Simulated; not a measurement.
# Geometry relaxation, with input and output: C (part 1 of 3)

System: C (slab, 9 atoms in the cell).
Method: DFT PBE+D3(BJ), scalar-relativistic, plane waves, PAW, PAW set soft_1, spin-polarised.

The input holds or restrains some coordinates. Forces given for the steps count only the free coordinates.

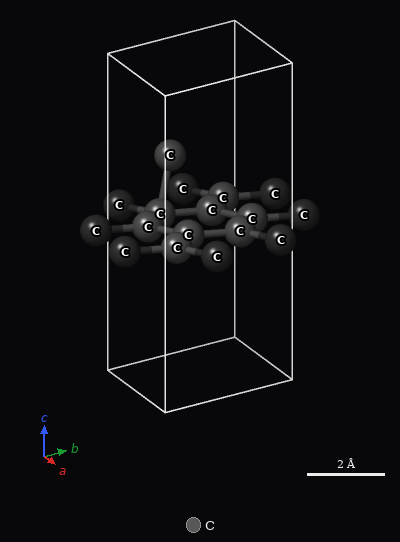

*The starting structure (ball-and-stick view of the cell of the calculation, with the vacuum cut short, seen slightly off an axis; neighbours outside the cell are drawn fainter). An atom can appear more than once, as a periodic image.*

## Summary

- outcome: converged under the restraints of the input
- electrons treated: 36
- free energy: −2252.4500 eV
- work function, top face: 5.82 eV
- work function, bottom face: 4.07 eV
- Fermi energy: −2.056 eV
- gap on the k-point mesh: none (metallic)
- net moment of the cell: 0.00 μB
- integrated absolute moment: 0.00 μB
- final volume: 326.44 Å³
- work function (upper face): 5.82 eV
- largest force (length of the vector) at the end, held atoms and coordinates included: 2.286 eV/Å
- hardware: 1 thread of AMD EPYC 7571, 32 GiB of memory available, shared host
- wall time: 6.4 min
- peak memory: 0.7 GiB

## Remarks

The program warns: some starting moments were not kept; the exchange-correlation potential is rough where the density is thin.

## Input file
```yaml
crystal:
  lattice:
    - [4.9314011406, -1.0e-10, 0.0]
    - [-2.4657005702, 4.270718664, 0.0]
    - [0.0, 0.0, 15.5]
  atoms:
    - { symbol: C, position: [0.1666666667, 0.3333333333, 0.2580645161] }
    - { symbol: C, position: [0.1666666667, 0.8333333333, 0.2580645161] }
    - { symbol: C, position: [0.6666666667, 0.3333333333, 0.2580645161] }
    - { symbol: C, position: [0.6666666667, 0.8333333333, 0.2580645161] }
    - { symbol: C, position: [0.3333333333, 0.1666666667, 0.2580645161] }
    - { symbol: C, position: [0.3333333333, 0.6666666667, 0.2580645161] }
    - { symbol: C, position: [0.8333333333, 0.1666666667, 0.2580645161] }
    - { symbol: C, position: [0.8333333333, 0.6666666667, 0.2580645161] }
    - { symbol: C, position: [0.1666666667, 0.4166666667, 0.3549020469], spin: 2.0 }
basis:
  ecutwfc: 420
kpoints:
  mp_grid: { grid: [6, 6, 1] }
hamiltonian:
  xc: pbe
  pseudopotentials: { kind: paw, paw: { folder: soft_1 } }
  dispersion: d3bj
scf:
  occupations: { method: gaussian, width: 0.1 }
output:
  forces: true
  eigenvalues: true
  populations: true
  write_density: true
  write_potential: true
  elf: true
  volumetric_format: npy
magnetization:
  spin_polarized: true
relax:
  adjacent_minimum: "off"
  f_tol: 0.025
  max_steps: 16
  constraints: [{ sites: [0, 1, 2, 3, 4, 5, 6, 7] }, { sites: [8], fix: xy }]
efield:
  axis: 3
  dipole_correction: true
  ramp_width: 0.04
```

Command:
```bash
dft run input.yaml --threads 1 --pin off --max-ram 3072MiB --backend cpu --events-out ev --progress --plain --runs-dir out
```

## The program's output
```
Engine: dft, x86_64-unknown-linux-gnu
Pseudopotentials: kind: paw
Pseudopotential: C, paw, valence charge 4, recommended cutoff 420 eV (normal), [file]
Functional definition: PBE
  parameter kappa = 0.804
  parameter beta = 0.06672455060314922
  exchange = pbe_x(kappa = kappa, mu = beta*pi^2/3)
  correlation = pbe_c(beta = beta)
Crystal: 9 atoms, lattice volume = 326.440 Å³
Basis set: ecut = 420 eV, 6429 PW (Γ), exchange–correlation on 72×72×216 points (8 copies of the dense FFT grid, shifted against one another)
Bands: 28, of which v1, the nominal top of the filled ones, is band 18 counted from 1 (17 counted from 0)
Symmetry: 1 space group operations
k-points: 20 of 36 (time reversal used)
Non-local potential: C, projectors of the file, l = 0: 2, l = 1: 2, l = 2: 1
PAW form: soft (Blöchl's): semilocal exchange-correlation on the pseudo side does not see the compensation charge
PAW one-centre angular grid: C, 110 points (default); XC on 64 Gauss nodes
Initial density: superposition of atomic densities (neutral atoms: chi_scale 0, normalization atom)
Starting moments: Σ|m| = 2 μB on 1 of 9 sites
Initial wavefunctions: pseudopotential atomic-orbital guess
Functional: x = pbe(κ = 0.804, μ = 0.2195149727645171), c = pbe(β = 0.06672455060314922)
SCF iter   1: F=—  HF=-2256.250396 eV  |F-HF|=—  |Δ(HF+E_count)|=         —  Δρ=3.47e-2 (↑3.47e-2 ↓3.26e-2)  dr2=1.22e1  dr2_m=5.81e-1  M=0.614 μB ∫|m|=0.794 μB  β_m=0.30  ethr=3.10e-3  p=0.000 e·Å  D=4.70e-7 V/Å  ΔV_dip=-0.00 eV  dr2_dipole=3.13e-2  V_vac-E_F(+/−)=7.63/7.63 eV  ⟨swp⟩=8.7  Hψ=6997  notcnv=0  defer=35
efield: sawtooth ramp at fractional position 0.7865 (placed from the atoms, in the widest stretch of the axis that holds none; the zero of the levels goes with the place), width 0.0400; the density the first Hamiltonian is built on has a dipole p = 0.000 e·Å; the dipole correction subtracts the counter field D = 4.70e-7 V/Å, which shifts the + side's vacuum level by -0.00 eV against the − side's; the planar-averaged density in the ramp window peaks in size at 6.7e-7 e/Å³
preconditioner: auto → LDOS  [metal: Δε(μ)=0.023 eV  Ē_g=15.472 eV  σ=0.100 eV  W_gap=0.13  n_scr=38 (ndim 8)  ℏωp=12.3 eV  f_vac=0.683  D(μ)=2.79/eV (n_scr^D=6)]
spin=Collinear: LDOS preconditioning applied to the charge; magnetization (m = ρ↑ − ρ↓) channel mixes plain (no charge-response kernel on spin).
SCF iter   2: F=—  HF=-2254.044082 eV  |F-HF|=—  |Δ(HF+E_count)|=    2.21e0  Δρ=2.45e-2 (↑2.45e-2 ↓2.23e-2)  dr2=6.02e0  dr2_m=3.59e-1  M=0.475 μB ∫|m|=0.690 μB  β_m=0.30  ethr=3.10e-3  p=-0.084 e·Å  D=-4.64e-2 V/Å  ΔV_dip=0.72 eV  dr2_dipole=3.64e-2  V_vac-E_F(+/−)=7.15/6.43 eV  ⟨swp⟩=2.0  Hψ=2253  notcnv=0  defer=200  κ⁻¹=1.0e0(r=1)
SCF iter   3: F=—  HF=-2252.106775 eV  |F-HF|=—  |Δ(HF+E_count)|=    1.94e0  Δρ=1.02e-2 (↑1.02e-2 ↓7.52e-3)  dr2=2.63e-1  dr2_m=1.73e-1  M=0.493 μB ∫|m|=0.708 μB  β_m=0.30  ethr=3.10e-3  p=-0.247 e·Å  D=-1.37e-1 V/Å  ΔV_dip=2.12 eV  dr2_dipole=2.39e-2  V_vac-E_F(+/−)=6.09/3.97 eV  ⟨swp⟩=5.4  Hψ=3434  notcnv=0  defer=186  κ⁻¹=2.2e-3(r=2)
SCF iter   4: F=—  HF=-2252.270572 eV  |F-HF|=—  |Δ(HF+E_count)|=   1.64e-1  Δρ=6.83e-3 (↑6.83e-3 ↓5.64e-3)  dr2=3.97e-2  dr2_m=1.10e-1  M=0.428 μB ∫|m|=0.640 μB  β_m=0.30  ethr=7.30e-4  p=-0.209 e·Å  D=-1.16e-1 V/Å  ΔV_dip=1.80 eV  dr2_dipole=1.85e-3  V_vac-E_F(+/−)=5.93/4.13 eV  ⟨swp⟩=3.7  Hψ=2160  notcnv=0  defer=183  κ⁻¹=4.1e-4(r=3)
SCF iter   5: F=—  HF=-2252.332163 eV  |F-HF|=—  |Δ(HF+E_count)|=   6.16e-2  Δρ=5.41e-3 (↑5.41e-3 ↓4.68e-3)  dr2=1.36e-2  dr2_m=7.36e-2  M=0.367 μB ∫|m|=0.573 μB  β_m=0.30  ethr=1.10e-4  p=-0.206 e·Å  D=-1.14e-1 V/Å  ΔV_dip=1.77 eV  dr2_dipole=3.48e-4  V_vac-E_F(+/−)=5.85/4.08 eV  ⟨swp⟩=2.2  Hψ=1297  notcnv=0  defer=187  κ⁻¹=1.7e-4(r=4)
SCF iter   6: F=—  HF=-2252.365737 eV  |F-HF|=—  |Δ(HF+E_count)|=   3.36e-2  Δρ=4.25e-3 (↑4.25e-3 ↓3.92e-3)  dr2=2.08e-3  dr2_m=4.93e-2  M=0.321 μB ∫|m|=0.516 μB  β_m=0.30  ethr=3.79e-5  p=-0.205 e·Å  D=-1.14e-1 V/Å  ΔV_dip=1.76 eV  dr2_dipole=2.89e-5  V_vac-E_F(+/−)=5.81/4.05 eV  ⟨swp⟩=2.6  Hψ=1954  notcnv=0  defer=187  κ⁻¹=2.4e-5(r=5)
SCF iter   7: F=—  HF=-2252.389937 eV  |F-HF|=—  |Δ(HF+E_count)|=   2.42e-2  Δρ=3.53e-3 (↑3.53e-3 ↓3.24e-3)  dr2=1.06e-3  dr2_m=3.42e-2  M=0.281 μB ∫|m|=0.461 μB  β_m=0.30  ethr=5.78e-6  p=-0.204 e·Å  D=-1.13e-1 V/Å  ΔV_dip=1.75 eV  dr2_dipole=4.62e-5  V_vac-E_F(+/−)=5.83/4.08 eV  ⟨swp⟩=2.0  Hψ=1863  notcnv=0  defer=188  κ⁻¹=9.5e-6(r=6)
SCF iter   8: F=—  HF=-2252.406012 eV  |F-HF|=—  |Δ(HF+E_count)|=   1.61e-2  Δρ=2.85e-3 (↑2.85e-3 ↓2.75e-3)  dr2=1.38e-4  dr2_m=2.34e-2  M=0.250 μB ∫|m|=0.416 μB  β_m=0.61  ethr=2.95e-6  p=-0.203 e·Å  D=-1.12e-1 V/Å  ΔV_dip=1.74 eV  dr2_dipole=5.14e-7  V_vac-E_F(+/−)=5.82/4.08 eV  ⟨swp⟩=2.2  Hψ=1762  notcnv=0  defer=188
Mixer restart at iter 8: flushing history
spin-set hold released at iteration 8 (site moments contracting): the magnetisation degrees of freedom join the quasi-Newton model from the next iteration; the mixer history was flushed
SCF iter   9: F=—  HF=-2252.425880 eV  |F-HF|=—  |Δ(HF+E_count)|=   1.99e-2  Δρ=1.92e-3 (↑1.92e-3 ↓1.77e-3)  dr2=2.42e-4  dr2_m=1.01e-2  M=0.203 μB ∫|m|=0.337 μB  β_m=0.60  ethr=3.83e-7  p=-0.203 e·Å  D=-1.13e-1 V/Å  ΔV_dip=1.74 eV  dr2_dipole=5.72e-6  V_vac-E_F(+/−)=5.82/4.07 eV  ⟨swp⟩=3.0  Hψ=2296  notcnv=0  defer=188
density mixer auto → msr1: a metal under ldos (density of states about μ 0.68 of a free-electron gas's, 38 screened modes)
SCF iter  10: F=—  HF=-2252.443184 eV  |F-HF|=—  |Δ(HF+E_count)|=   1.73e-2  Δρ=6.21e-4 (↑6.21e-4 ↓4.72e-4)  dr2=1.71e-4  dr2_m=8.75e-4  M=0.098 μB ∫|m|=0.170 μB  β_m=0.80  ethr=3.83e-7  p=-0.202 e·Å  D=-1.12e-1 V/Å  ΔV_dip=1.74 eV  dr2_dipole=6.59e-6  V_vac-E_F(+/−)=5.80/4.07 eV  ⟨swp⟩=4.1  Hψ=2724  notcnv=0  defer=190
SCF iter  11: F=—  HF=-2252.446531 eV  |F-HF|=—  |Δ(HF+E_count)|=   3.35e-3  Δρ=3.11e-4 (↑3.11e-4 ↓3.02e-4)  dr2=6.45e-5  dr2_m=2.70e-4  M=0.053 μB ∫|m|=0.097 μB  β_m=0.90  ethr=3.83e-7  p=-0.202 e·Å  D=-1.12e-1 V/Å  ΔV_dip=1.73 eV  dr2_dipole=4.42e-6  V_vac-E_F(+/−)=5.80/4.06 eV  ⟨swp⟩=3.1  Hψ=2506  notcnv=0  defer=189
SCF iter  12: F=—  HF=-2252.447626 eV  |F-HF|=—  |Δ(HF+E_count)|=   1.09e-3  Δρ=1.87e-4 (↑1.87e-4 ↓1.76e-4)  dr2=4.03e-5  dr2_m=9.28e-5  M=0.027 μB ∫|m|=0.056 μB  β_m=0.95  ethr=1.79e-7  p=-0.201 e·Å  D=-1.11e-1 V/Å  ΔV_dip=1.72 eV  dr2_dipole=1.91e-6  V_vac-E_F(+/−)=5.79/4.07 eV  ⟨swp⟩=3.0  Hψ=2228  notcnv=0  defer=189
SCF iter  13: F=—  HF=-2252.448073 eV  |F-HF|=—  |Δ(HF+E_count)|=   4.46e-4  Δρ=9.57e-5 (↑9.57e-5 ↓9.30e-5)  dr2=2.23e-5  dr2_m=2.26e-5  M=0.010 μB ∫|m|=0.028 μB  β_m=0.97  ethr=1.12e-7  p=-0.201 e·Å  D=-1.11e-1 V/Å  ΔV_dip=1.73 eV  dr2_dipole=6.15e-7  V_vac-E_F(+/−)=5.79/4.07 eV  ⟨swp⟩=3.0  Hψ=2212  notcnv=0  defer=189
SCF iter  14: F=—  HF=-2252.448173 eV  |F-HF|=—  |Δ(HF+E_count)|=   1.00e-4  Δρ=5.03e-5 (↑5.03e-5 ↓4.58e-5)  dr2=7.59e-6  dr2_m=5.65e-6  M=0.002 μB ∫|m|=0.012 μB  β_m=0.99  ethr=4.34e-8  p=-0.201 e·Å  D=-1.11e-1 V/Å  ΔV_dip=1.72 eV  dr2_dipole=3.24e-7  V_vac-E_F(+/−)=5.79/4.07 eV  ⟨swp⟩=30.2  Hψ=15565  notcnv=0
SCF iter  15: F=—  HF=-2252.448190 eV  |F-HF|=—  |Δ(HF+E_count)|=   1.74e-5  Δρ=2.49e-5 (↑2.07e-5 ↓2.49e-5)  dr2=2.20e-6  dr2_m=1.04e-6  M=0.000 μB ∫|m|=0.005 μB  β_m=0.97  ethr=2.11e-8  p=-0.201 e·Å  D=-1.11e-1 V/Å  ΔV_dip=1.73 eV  dr2_dipole=4.74e-10  V_vac-E_F(+/−)=5.79/4.07 eV  ⟨swp⟩=17.0  Hψ=10489  notcnv=0
SCF iter  16: F=—  HF=-2252.448193 eV  |F-HF|=—  |Δ(HF+E_count)|=   2.83e-6  Δρ=1.07e-5 (↑1.07e-5 ↓8.56e-6)  dr2=4.60e-7  dr2_m=1.86e-7  M=0.000 μB ∫|m|=0.002 μB  β_m=0.96  ethr=6.12e-9  p=-0.201 e·Å  D=-1.11e-1 V/Å  ΔV_dip=1.73 eV  dr2_dipole=2.00e-9  V_vac-E_F(+/−)=5.79/4.07 eV  ⟨swp⟩=16.4  Hψ=10064  notcnv=0
SCF iter  17: F=—  HF=-2252.448194 eV  |F-HF|=—  |Δ(HF+E_count)|=   4.85e-7  Δρ=4.01e-6 (↑3.88e-6 ↓4.01e-6)  dr2=6.79e-8  dr2_m=3.46e-8  M=0.000 μB ∫|m|=0.001 μB  β_m=0.97  ethr=1.28e-9  p=-0.201 e·Å  D=-1.11e-1 V/Å  ΔV_dip=1.73 eV  dr2_dipole=1.42e-9  V_vac-E_F(+/−)=5.79/4.07 eV  ⟨swp⟩=14.2  Hψ=9311  notcnv=0
SCF iter  18: F=-2252.448194 eV  HF=-2252.448194 eV  |F-HF|=2.23e-8  |Δ(HF+E_count)|=   1.37e-7  Δρ=1.57e-6 (↑1.49e-6 ↓1.57e-6)  dr2=1.02e-8  dr2_m=4.57e-9  M=0.000 μB ∫|m|=0.000 μB  ethr=1.89e-10  p=-0.201 e·Å  D=-1.11e-1 V/Å  ΔV_dip=1.73 eV  dr2_dipole=6.14e-11  V_vac-E_F(+/−)=5.79/4.07 eV  ⟨swp⟩=13.2  Hψ=8359  notcnv=0
WARN: the starting moments were not kept: the SCF closed with an absolute magnetisation of 2.5e-4 μB, where they sum to 2 μB in size (1 site). That is at most 0.1 of that sum. Measured as dr2_m measures the in/out step, that magnetisation stands 8.5e-9 eV from none, at or under the dr2_threshold of 1.6e-5 eV: it is no larger than a step whose dr2_m would equal this threshold. The system may hold no moment; this SCF shows only that its start led to no more than that. To try another start: raise the starting moments (crystal.atoms[].spin, magnetization.per_species, magnetization.initial_magnetization, or on a non-collinear deck that types none of these the spinor_matrix: blocks that start its atoms; where the total moment is fixed, keep their sum and leave initial_magnetization as it is; typed ones take the place of any that the run laid by itself, positive ones on a crystal's lanthanoids without a Hubbard term where scf.initial_density.shell_occupations: [] is typed) or, if the notice of its spin-set hold's release reads "site moments contracting" or "site moments show no strong build", lengthen the hold (scf.mixing.spin_hold: { on: { confirm: 4 } }). Each may lead to a state that holds a moment. A second SCF, from the converged charge density, with the starting moments and any scf.initial_density.shell_occupations laid on it anew, would have followed, and was not run: the deck does not ask for one (magnetization.retry_lost_moments is false, the default). To let it run, set magnetization.retry_lost_moments: true and run the deck again, where that key's refused combinations let it; where memory then withholds it, that run's warning says so.
SCF 1 converged in 18 iterations: F = -2252.448194 eV  dr2 = 1.02e-8
  greatest PAW one-centre occupation: 0.756 electrons in one spin orbital (limit 2), on the C atom at site 8 (counted from 0), in its partial waves of l = 0
relax step   1: F+E_penalty+E_count = -2252.44819383 eV  Δ(F+E_penalty+E_count) = +0.000e0 eV  max|allowed force component| = 2.445e-1 eV/Å  Δτ_max = 0.0000 Å  (18 SCF iters, dr2 threshold 1.56e-5 eV, accepted)
Initial density: handed on by an earlier stage of this run
Starting moments: Σ|m| = 2 μB on 1 of 9 sites; this step starts from the density that it was given
Initial wavefunctions: those handed on with the density
iter 1 solved again at ethr=1.94e-6 eV; its pass at ethr=3.10e-3 eV (dr2=7.00e-4 eV) is discarded
```
